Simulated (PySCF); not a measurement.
# C3H8GeOS: a tour of settings, part 2 of 2

PySCF 2.14.0. Atoms count from 0. The steps go on from the part before.

## (4) Shielding tensors: X3LYP/pcSseg-1

What the job is given:

```
{"job": {"kind": "nmr", "xc": "X3LYP", "basis": "pcSseg-1", "pop": true, "scf": {"guess": "sap"}}, "charge": 0, "multiplicity": 1}
C     -2.328744     0.489786    -0.262331
C     -0.882289     0.548672     0.087849
S     -0.286061     1.696927     1.061539
C     -0.023344    -0.513193    -0.521513
O      1.347967    -0.416338    -0.374658
Ge     2.438227     0.621325     0.557382
H     -2.688345    -0.537775    -0.280842
H     -2.474113     0.908437    -1.259745
H     -2.914150     1.077387     0.439505
H     -0.252221    -0.550710    -1.599126
H     -0.360539    -1.474561    -0.095616
H      2.274398     0.478423     2.042862
H      3.675725    -0.094034     0.101764
H      2.472811     2.045207     0.080766
```

Level: GIAO X3LYP/pcSseg-1 NMR shielding, non-relativistic, gas phase.

The log of the run:

```text
final grid: 112592 points
cycle   1  E = -2629.2751676347  dE =  3.454e+01  |g| = 8.039e+00  |ddm| = 4.053e+01
cycle   2  E = -2470.2572681352  dE =  1.590e+02  |g| = 2.251e+01  |ddm| = 4.307e+01
cycle   3  E = -2626.0056887335  dE = -1.557e+02  |g| = 1.038e+01  |ddm| = 1.464e+01
cycle   4  E = -2658.1335842080  dE = -3.213e+01  |g| = 5.524e+00  |ddm| = 1.372e+01
cycle   5  E = -2666.4120664559  dE = -8.278e+00  |g| = 2.435e+00  |ddm| = 1.379e+01
cycle   6  E = -2666.5454504724  dE = -1.334e-01  |g| = 2.309e+00  |ddm| = 8.489e+00
cycle   7  E = -2668.8704769405  dE = -2.325e+00  |g| = 8.941e-01  |ddm| = 3.804e+00
cycle   8  E = -2669.0110329485  dE = -1.406e-01  |g| = 6.630e-01  |ddm| = 1.513e+00
cycle   9  E = -2669.0938685190  dE = -8.284e-02  |g| = 1.770e-01  |ddm| = 6.762e-01
cycle  10  E = -2669.1022666613  dE = -8.398e-03  |g| = 4.394e-02  |ddm| = 2.633e-01
cycle  11  E = -2669.1027261258  dE = -4.595e-04  |g| = 1.363e-02  |ddm| = 7.713e-02
cycle  12  E = -2669.1027772042  dE = -5.108e-05  |g| = 5.811e-03  |ddm| = 2.005e-02
cycle  13  E = -2669.1027860592  dE = -8.855e-06  |g| = 9.686e-04  |ddm| = 6.281e-03
cycle  14  E = -2669.1027862859  dE = -2.267e-07  |g| = 4.508e-04  |ddm| = 1.639e-03
cycle  15  E = -2669.1027863244  dE = -3.849e-08  |g| = 1.071e-04  |ddm| = 5.468e-04
cycle  16  E = -2669.1027863270  dE = -2.579e-09  |g| = 3.048e-05  |ddm| = 1.353e-04
cycle  17  E = -2669.1027863272  dE = -1.955e-10  |g| = 1.798e-05  |ddm| = 4.394e-05
converged SCF energy = -2669.1027863272

GIAO shielding tensors (ppm)
atom      isotropic    diamagn.    paramagn.     s11        s22        s33       span
  0 C      144.691     246.832    -102.141    120.627    132.328    181.118     60.491
  1 C      -95.919     262.650    -358.569   -271.652   -136.536    120.430    392.082
  2 S     -312.047    1059.822   -1371.869  -1310.391   -354.945    729.196   2039.587
  3 C       99.646     243.044    -143.398     72.041     94.454    132.444     60.403
  4 O      321.448     401.721     -80.274    270.093    303.417    390.833    120.739
  5 Ge    1403.586    2752.976   -1349.390   1293.567   1314.222   1602.970    309.404
  6 H       29.140      29.272      -0.132     25.632     28.963     32.824      7.192
  7 H       29.154      28.274       0.881     26.349     27.479     33.636      7.287
  8 H       28.738      28.887      -0.149     24.826     28.999     32.389      7.563
  9 H       26.366      30.015      -3.649     20.921     25.907     32.270     11.349
 10 H       26.658      29.994      -3.336     21.223     26.395     32.356     11.134
 11 H       26.040      28.709      -2.669     19.468     22.690     35.962     16.494
 12 H       27.069      28.538      -1.469     19.489     22.963     38.756     19.268
 13 H       26.049      28.757      -2.708     19.233     23.032     35.881     16.649
```

Wall time 55 s (1 thread of Intel Xeon at 2.70GHz, shared host); peak memory 0.96 GiB.

This run: σ C1 -95.9, C3 99.6, C0 144.7, S2 -312, H11 26.39, H9 26.51 ppm (means over like atoms).

## (5) TDDFT and polarisability: HCTH407/def2-SVPD in chloroform

Same as in step 4 but for these lines:

```diff
@@ -1,2 +1,2 @@
-{"job": {"kind": "nmr", "xc": "X3LYP", "basis": "pcSseg-1", "pop": true, "scf": {"guess": "sap"}}, "charge": 0, "multiplicity": 1}
+{"job": {"kind": "uv", "xc": "HCTH407", "basis": "def2-SVPD", "solvent": "chloroform", "nstates": 6, "ntriplets": 0, "tda": false}, "charge": 0, "multiplicity": 1}
 C     -2.328744     0.489786    -0.262331
```

With the program's defaults for keys left out, this is: TDDFT HCTH407/def2-SVPD, vertical, IEF-PCM chloroform (non-equilibrium linear response), core orbitals frozen in the response.

The log of the run:

```text
coarse grid: 54232 points
cycle   1  E = -2670.0412677096  dE = -6.083e-03  |g| = 8.280e-01  |ddm| = 6.181e+00
cycle   2  E = -2667.8815714242  dE =  2.160e+00  |g| = 2.645e+00  |ddm| = 4.165e+00
cycle   3  E = -2670.0943467089  dE = -2.213e+00  |g| = 5.478e-01  |ddm| = 3.855e+00
cycle   4  E = -2670.1778908674  dE = -8.354e-02  |g| = 1.379e-01  |ddm| = 1.475e+00
cycle   5  E = -2670.1812961692  dE = -3.405e-03  |g| = 5.433e-02  |ddm| = 3.464e-01
cycle   6  E = -2670.1813833083  dE = -8.714e-05  |g| = 4.900e-02  |ddm| = 1.651e-01
cycle   7  E = -2670.1821030858  dE = -7.198e-04  |g| = 9.711e-03  |ddm| = 9.029e-02
cycle   8  E = -2670.1821272997  dE = -2.421e-05  |g| = 2.330e-03  |ddm| = 2.255e-02
cycle   9  E = -2670.1821287740  dE = -1.474e-06  |g| = 4.378e-04  |ddm| = 6.327e-03
final grid: 112592 points
cycle  10  E = -2670.1820225628  dE = -1.815e-07  |g| = 9.392e-04  |ddm| = 2.017e-02
cycle  11  E = -2670.1820221771  dE =  3.857e-07  |g| = 1.636e-03  |ddm| = 3.299e-03
cycle  12  E = -2670.1820227275  dE = -5.504e-07  |g| = 3.163e-04  |ddm| = 2.299e-03
cycle  13  E = -2670.1820227490  dE = -2.150e-08  |g| = 4.831e-05  |ddm| = 5.686e-04
cycle  14  E = -2670.1820227495  dE = -4.920e-10  |g| = 2.227e-05  |ddm| = 1.011e-04
converged SCF energy = -2670.1820227495

Static polarisability (au): isotropic 121.484, principal 91.068 130.484 142.900

Singlet excitations
state   eV       nm        f      main configurations
  1   2.6461    468.6   0.00043   H->L 1.00
  2   3.4203    362.5   0.02103   H-1->L 0.98
  3   4.1823    296.4   0.00117   H-2->L 0.98
  4   5.1127    242.5   0.06815   H->L+1 0.89, H->L+2 0.10
  5   5.1424    241.1   0.00494   H-4->L 0.94
  6   5.2189    237.6   0.05405   H->L+2 0.86, H->L+1 0.09
```

It took 36 s on 1 thread of Intel Xeon at 2.70GHz, shared host; peak memory 1 GiB.

This run: HOMO -5.68 eV, LUMO -3.18 eV; lowest singlet 2.65 eV.

## (6) Shielding tensors: WP04/3-21G in chloroform

Same as in step 5 but for these lines:

```diff
@@ -1,2 +1,2 @@
-{"job": {"kind": "uv", "xc": "HCTH407", "basis": "def2-SVPD", "solvent": "chloroform", "nstates": 6, "ntriplets": 0, "tda": false}, "charge": 0, "multiplicity": 1}
+{"job": {"kind": "nmr", "xc": "WP04", "basis": "3-21G", "solvent": "chloroform", "pop": false}, "charge": 0, "multiplicity": 1}
 C     -2.328744     0.489786    -0.262331
```

Level: GIAO WP04/3-21G NMR shielding, non-relativistic, IEF-PCM chloroform.

The log of the run:

```text
coarse grid: 54232 points
cycle   1  E = -2675.8071704058  dE = -1.430e+00  |g| = 9.571e-01  |ddm| = 3.738e+00
cycle   2  E = -2673.6905137827  dE =  2.117e+00  |g| = 2.624e+00  |ddm| = 3.627e+00
cycle   3  E = -2675.9059943896  dE = -2.215e+00  |g| = 5.037e-01  |ddm| = 3.444e+00
cycle   4  E = -2675.9715598647  dE = -6.557e-02  |g| = 2.145e-01  |ddm| = 7.866e-01
cycle   5  E = -2675.9744353429  dE = -2.875e-03  |g| = 1.775e-01  |ddm| = 3.874e-01
cycle   6  E = -2675.9829145214  dE = -8.479e-03  |g| = 3.158e-02  |ddm| = 2.478e-01
cycle   7  E = -2675.9831809234  dE = -2.664e-04  |g| = 9.010e-03  |ddm| = 4.578e-02
cycle   8  E = -2675.9832027322  dE = -2.181e-05  |g| = 1.019e-03  |ddm| = 1.192e-02
cycle   9  E = -2675.9832029864  dE = -2.542e-07  |g| = 1.192e-04  |ddm| = 1.493e-03
final grid: 112592 points
cycle  10  E = -2675.9830708708  dE = -2.882e-08  |g| = 3.431e-04  |ddm| = 1.252e-03
cycle  11  E = -2675.9830708248  dE =  4.592e-08  |g| = 6.079e-04  |ddm| = 9.950e-04
cycle  12  E = -2675.9830708927  dE = -6.783e-08  |g| = 3.146e-05  |ddm| = 6.309e-04
cycle  13  E = -2675.9830708930  dE = -3.165e-10  |g| = 1.293e-05  |ddm| = 5.653e-05
converged SCF energy = -2675.9830708930

GIAO shielding tensors (ppm)
atom      isotropic    diamagn.    paramagn.     s11        s22        s33       span
  0 C      164.780     249.608     -84.828    142.991    154.729    196.621     53.630
  1 C      -41.836     260.211    -302.047   -186.871    -86.337    147.700    334.571
  2 S      -47.161    1055.758   -1102.919   -818.481   -130.833    807.832   1626.313
  3 C      127.734     242.564    -114.830    105.185    121.562    156.454     51.269
  4 O      335.285     393.112     -57.827    273.790    339.611    392.454    118.664
  5 Ge    1903.970    2735.867    -831.897   1839.585   1864.893   2007.431    167.846
  6 H       30.238      29.933       0.305     26.438     29.902     34.374      7.936
  7 H       30.327      29.669       0.658     27.300     28.596     35.086      7.786
  8 H       30.095      30.888      -0.792     26.091     29.860     34.336      8.245
  9 H       27.692      30.062      -2.370     22.091     27.998     32.988     10.898
 10 H       28.030      29.627      -1.597     22.485     28.152     33.455     10.970
 11 H       28.301      29.620      -1.319     21.788     24.441     38.673     16.885
 12 H       28.888      29.990      -1.102     21.451     24.861     40.351     18.900
 13 H       28.287      29.649      -1.362     21.530     24.743     38.588     17.057
```

It took 12 s on 1 thread of Intel Xeon at 2.70GHz, shared host.

In short: σ C1 -41.8, C3 127.7, C0 164.8, S2 -47, H9 27.86, H11 28.49 ppm (means over like atoms).

## (7) Comparing the runs: NMR shifts

Isotropic shieldings (ppm) of some atoms, chosen among heavy atoms and hydrogens apart, means over like atoms, with basis size and wall time:

| run | C1 | C3 | C0 | H11 | H9 | S2 | Ge5 | functions | time |
| --- | --- | --- | --- | --- | --- | --- | --- | --- | --- |
| PBE0/pcSseg-1 | -88.1 | 105.5 | 149.4 | 26.26 | 26.46 | -277 | 1423 | 173 | 44 s |
| X3LYP/pcSseg-1 | -95.9 | 99.6 | 144.7 | 26.39 | 26.51 | -312 | 1404 | 173 | 55 s |
| WP04/3-21G in chloroform | -41.8 | 127.7 | 164.8 | 28.49 | 27.86 | -47 | 1904 | 87 | 12 s |

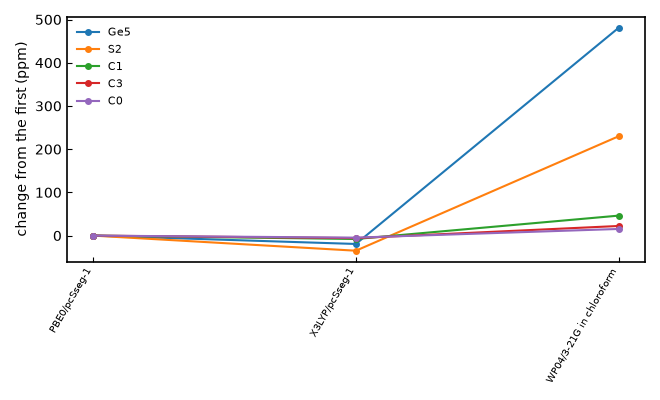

How five of the tabulated atoms move from run to run.

## (8) Side by side: electronic excitations

Excitations and ground-state properties, with basis size and wall time:

| run | lowest singlet (eV) | brightest (eV) | f | gap (eV) | α (Å³) | μ (D) | functions | time |
| --- | --- | --- | --- | --- | --- | --- | --- | --- |
| PBE0/def2-SVPD | 2.75 | 5.89 | 0.130 | 4.44 | 13.61 | 2.80 | 212 | 47 s |
| HCTH407/def2-SVPD in chloroform | 2.65 | 5.11 | 0.068 | 2.50 | 18.00 | 3.47 | 212 | 36 s |

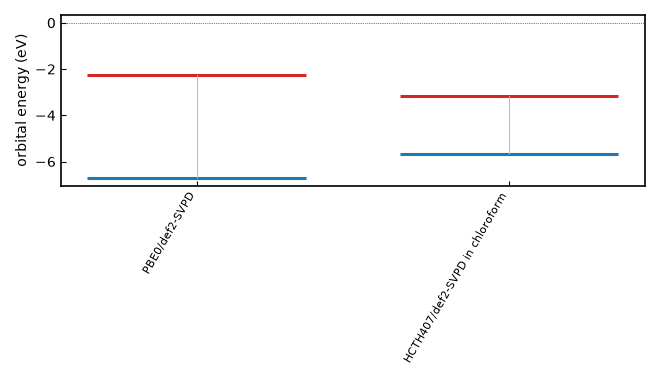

HOMO (blue) and LUMO (red) run by run.

## (9) Results

The summary covers parts 1 to 2.

```
                                                              quantity                        value
                                13C shifts against TMS (PBE0/pcSseg-1)        275.0, 81.5, 37.5 ppm
1H shifts against TMS (PBE0/pcSseg-1, means over atoms taken as alike)         5.46, 5.26, 2.84 ppm
                                33S shifts against CS2 (PBE0/pcSseg-1)                      781 ppm
                                17O shifts against H2O (PBE0/pcSseg-1)                      8.1 ppm
                             73Ge shifts against GeMe4 (PBE0/pcSseg-1)                      -92 ppm
                                       lowest singlet (PBE0/def2-SVPD)  2.75 eV (452 nm), f = 0.000
                              brightest single state of those computed  state 4, 5.89 eV, f = 0.130
                                                        lowest triplet                      2.32 eV
                                         range of the shielding of Ge5             1404 to 1904 ppm
                                           range of the lowest singlet              2.65 to 2.75 eV
```

Single values in the summary come from the first run of each kind that ended normally (PBE0/pcSseg-1; PBE0/def2-SVPD), which need not be the best level. C1 (thiocarbonyl carbon) lies farthest downfield among carbon, at 275.0 ppm; the small n→π* gap of C=S deshields it strongly. At PBE0/pcSseg-1: The widest tensor belongs to S2: span 2003 ppm, with a paramagnetic part of -1337 ppm. The lowest singlet, at 2.75 eV, is HOMO→LUMO 0.99 and is dark; of the 6 states computed, the strongest absorption comes from state 4 at 5.89 eV (the last state computed is bright too, and its partners may lie past the list). The lowest triplet lies 0.43 eV below the lowest singlet (triplets in Tamm-Dancoff, singlets in full TDDFT). Across the 3 runs the shielding of Ge5 moves most, between 1404 (X3LYP/pcSseg-1) and 1904 ppm (WP04/3-21G in chloroform). The lowest singlet runs from 2.65 eV (HCTH407/def2-SVPD in chloroform) to 2.75 eV (PBE0/def2-SVPD), while the orbital gap spans 2.50 to 4.44 eV. The lowest state need not be the same one in every run. Spin-orbit coupling is left out, which matters for shieldings and couplings at and beside the heavy atoms.
